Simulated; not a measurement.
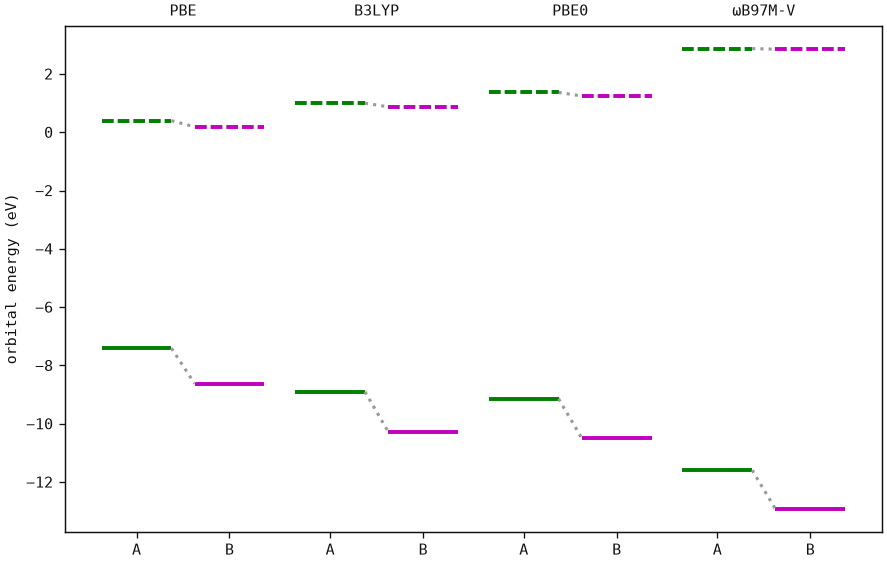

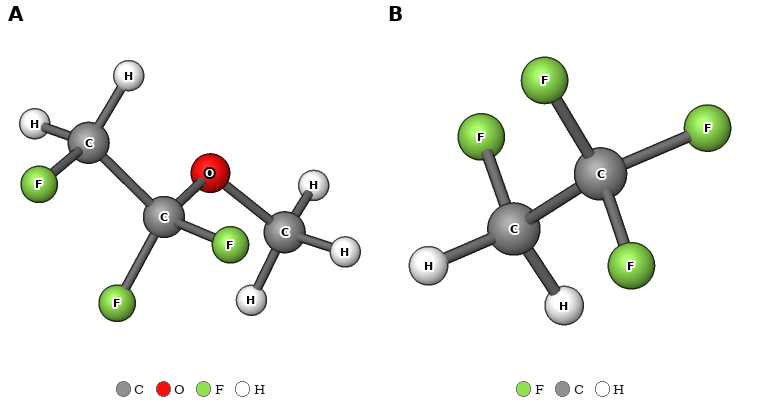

One change: A, C₃H₅F₃O (SMILES COC(F)(F)CF), becomes B, C₂H₂F₄ (SMILES FCC(F)(F)F). CH₃O (bound through O) on C is replaced by F. HOMO (solid) and LUMO (dashed) computed in def2-TZVPP at PBE0-D4/def2-TZVP geometries, both minima by their frequencies, gas phase. Empty levels above zero depend strongly on the basis.

What does the change do to HOMO and LUMO?

Answer. PBE: the HOMO falls by 1.21 eV, the LUMO falls by 0.21 eV, and the separation goes from 7.81 to 8.81 eV. B3LYP: the HOMO falls by 1.37 eV, the LUMO falls by 0.12 eV, and the separation goes from 9.90 to 11.15 eV. PBE0: the HOMO falls by 1.35 eV, the LUMO falls by 0.12 eV, and the separation goes from 10.51 to 11.74 eV. ωB97M-V: the HOMO falls by 1.33 eV, the LUMO falls by 0.02 eV, and the separation goes from 14.46 to 15.78 eV.

Do the functionals agree on the effect?

Answer. They agree on the direction for both levels; the HOMO shift lies between −1.37 and −1.21 eV and the LUMO shift between −0.21 and −0.02 eV, while the separations themselves differ by up to 7.0 eV between functionals.

Note: one conformer of each flexible molecule.
